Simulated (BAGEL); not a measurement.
**HF/STO-3G (density fitting with qzvpp-jkfit) run of SiH2SCl2 (SMILES S[SiH](Cl)Cl)**

Aim: the vertical ionisation energy of SiH2SCl2 at HF/STO-3G (density fitting with qzvpp-jkfit), from 2 runs. 

The calculation is run with BAGEL 1.2.2.

## 1. Starting point

SiH2SCl2 has 6 atoms, charge 0, and is taken as a singlet. SMILES: `S[SiH](Cl)Cl`. The shape is that of a PBE0-D4/def2-TZVP optimisation. This is one conformer, not always the lowest.

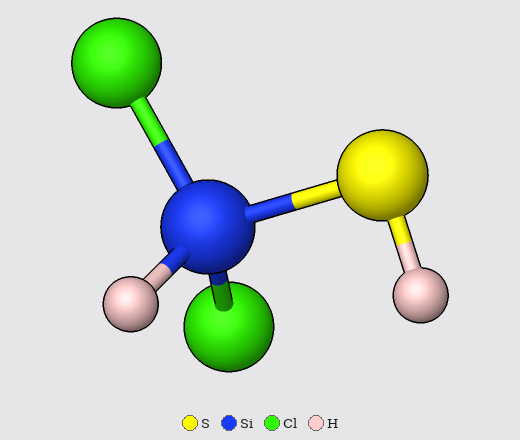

Viewed from a chosen angle; sulfur yellow, silicon blue, chlorine green, hydrogen pink.

## 2. A single-point energy at HF/STO-3G (density fitting with qzvpp-jkfit)

File hf.json:

```json
{ "bagel" : [

{
  "title" : "molecule",
  "basis" : "sto-3g",
  "df_basis" : "qzvpp-jkfit",
  "angstrom" : "true",
  "geometry" : [
    { "atom" : "S", "xyz" : [   -1.479200,    0.743900,   -0.447400 ] },
    { "atom" : "Si", "xyz" : [    0.298900,   -0.115500,    0.304700 ] },
    { "atom" : "Cl", "xyz" : [   -0.078900,   -0.550300,    2.257200 ] },
    { "atom" : "Cl", "xyz" : [    0.810100,   -1.815900,   -0.703600 ] },
    { "atom" : "H", "xyz" : [   -0.968900,    0.884900,   -1.684800 ] },
    { "atom" : "H", "xyz" : [    1.460000,    0.788900,    0.227800 ] }
  ]
},
{
  "title" : "hf"
},
{
  "title" : "print",
  "file" : "orbitals.molden",
  "orbitals" : "true"
}

]}
```

Command:

```
$ BAGEL_NUM_THREADS=1 BAGEL hf.json > hf.out
```

Log:

```text
* using 1 threads per process

  ===============================================================
  ===============================================================

  *** Geometry ***

  { "atom" : "S", "xyz" : [     -2.795283,      1.405767,     -0.845463 ] },
  { "atom" : "Si", "xyz" : [      0.564839,     -0.218263,      0.575800 ] },
  { "atom" : "Cl", "xyz" : [     -0.149099,     -1.039916,      4.265490 ] },
  { "atom" : "Cl", "xyz" : [      1.530867,     -3.431554,     -1.329611 ] },
  { "atom" : "H", "xyz" : [     -1.830956,      1.672219,     -3.183811 ] },
  { "atom" : "H", "xyz" : [      2.759000,      1.490805,      0.430480 ] },

  Number of auxiliary basis functions:      548

  Since a DF basis is specified, we compute 2- and 3-index integrals:
    o Being stored without compression. Storage requirement is 0.006 GB

  Number of basis functions:       38
  Number of electrons      :       66

    * METHOD: MOLECULE                             0.23

  *** RHF ***

  === Nuclear Repulsion ===
   338.9534496214

      * DIIS with orbital gradients will be used.

  === RHF iteration (sto-3g) ===
      0      -1589.12761977          0.01163580           0.04
      1      -1589.22674914          0.00249596           0.04
      2      -1589.23104903          0.00039068           0.04
      3      -1589.23126132          0.00005295           0.04
      4      -1589.23126602          0.00000834           0.04
      5      -1589.23126615          0.00000202           0.04
      6      -1589.23126616          0.00000064           0.04
      7      -1589.23126616          0.00000010           0.04
      8      -1589.23126616          0.00000002           0.04
      9      -1589.23126616          0.00000001           0.04
    * SCF iteration converged.

    * Permanent dipole moment:
           (   -0.162083,    -1.038565,     0.705273) a.u.

    * METHOD: HF                                   0.55

    * METHOD: PRINT                                0.00

  ===============================================================
```

It took 0.91 s on 1 thread of Arm Neoverse V1, shared host; peak memory 0.081 GiB.

## 3. The doublet cation

File input.json:

```json
{ "bagel" : [

{
  "title" : "molecule",
  "basis" : "sto-3g",
  "df_basis" : "qzvpp-jkfit",
  "angstrom" : true,
  "geometry" : [
    { "atom" : "S", "xyz" : [      -1.479200,       0.743900,      -0.447400 ] },
    { "atom" : "Si", "xyz" : [       0.298900,      -0.115500,       0.304700 ] },
    { "atom" : "Cl", "xyz" : [      -0.078900,      -0.550300,       2.257200 ] },
    { "atom" : "Cl", "xyz" : [       0.810100,      -1.815900,      -0.703600 ] },
    { "atom" : "H", "xyz" : [      -0.968900,       0.884900,      -1.684800 ] },
    { "atom" : "H", "xyz" : [       1.460000,       0.788900,       0.227800 ] }
  ]
},

{
  "title" : "uhf",
  "charge" : 1,
  "nopen" : 1
},

{
  "title" : "print",
  "file" : "orbitals.molden",
  "orbitals" : true
}

]}
```

Command:

```
$ BAGEL_NUM_THREADS=1 BAGEL input.json > input.out
```

Log:

```text
* using 1 threads per process

  ===============================================================
  ===============================================================

  *** Geometry ***

  { "atom" : "S", "xyz" : [     -2.795283,      1.405767,     -0.845463 ] },
  { "atom" : "Si", "xyz" : [      0.564839,     -0.218263,      0.575800 ] },
  { "atom" : "Cl", "xyz" : [     -0.149099,     -1.039916,      4.265490 ] },
  { "atom" : "Cl", "xyz" : [      1.530867,     -3.431554,     -1.329611 ] },
  { "atom" : "H", "xyz" : [     -1.830956,      1.672219,     -3.183811 ] },
  { "atom" : "H", "xyz" : [      2.759000,      1.490805,      0.430480 ] },

  Number of auxiliary basis functions:      548

  Since a DF basis is specified, we compute 2- and 3-index integrals:
    o Being stored without compression. Storage requirement is 0.006 GB

  Number of basis functions:       38
  Number of electrons      :       66

    * METHOD: MOLECULE                             0.24

  *** Open-shell HF ***

  === Nuclear Repulsion ===
   338.9534496214

      * DIIS with orbital gradients will be used.

  === UHF iteration (sto-3g) ===
      0      -1588.83526447          0.02374271           0.08
      1      -1588.96030078          0.00518003           0.08
      2      -1588.96542542          0.00126145           0.08
      3      -1588.96591624          0.00042483           0.08
      4      -1588.96607221          0.00013131           0.08
      5      -1588.96611201          0.00008965           0.08
      6      -1588.96613495          0.00003385           0.08
      7      -1588.96613633          0.00001376           0.08
      8      -1588.96613779          0.00000537           0.08
      9      -1588.96613821          0.00000121           0.08
     10      -1588.96613826          0.00000030           0.08
     11      -1588.96613826          0.00000011           0.08
     12      -1588.96613827          0.00000006           0.08
     13      -1588.96613827          0.00000005           0.08
     14      -1588.96613827          0.00000003           0.08
     15      -1588.96613827          0.00000002           0.08
     16      -1588.96613827          0.00000001           0.08
    * SCF iteration converged.

    * S^2 (UHF) is 0.7569

    * Permanent dipole moment:
           (    1.163506,    -2.465362,     1.932388) a.u.

    * METHOD: UHF                                  1.48

    * METHOD: PRINT                                0.00

  ===============================================================
```

Run time: 1.9 s. Hardware: 1 thread of Arm Neoverse V1, shared host; peak memory 0.081 GiB.

## 4. Results

Level: HF/STO-3G (density fitting with qzvpp-jkfit).

| quantity | value |
| --- | --- |
| singlet SiH2SCl2: total energy | -1589.23127 Eh |
| singlet SiH2SCl2: dipole moment | 3.22 D |
| singlet SiH2SCl2: HOMO energy | -8.62 eV |
| singlet SiH2SCl2: LUMO energy | 7.56 eV |
| singlet SiH2SCl2: HOMO–LUMO gap | 16.18 eV |
| doublet cation: total energy | -1588.96614 Eh |
| doublet cation: ⟨S²⟩ | 0.757 |
| vertical ionisation energy (to the doublet cation) | 7.214 eV |

In words: The vertical ionisation energy comes to 7.21 eV (166 kcal/mol). −ε(HOMO) before ionisation, 8.62 eV, is 1.41 eV above this ionisation energy. In a minimal basis such a difference can be off by several eV, whatever the method.
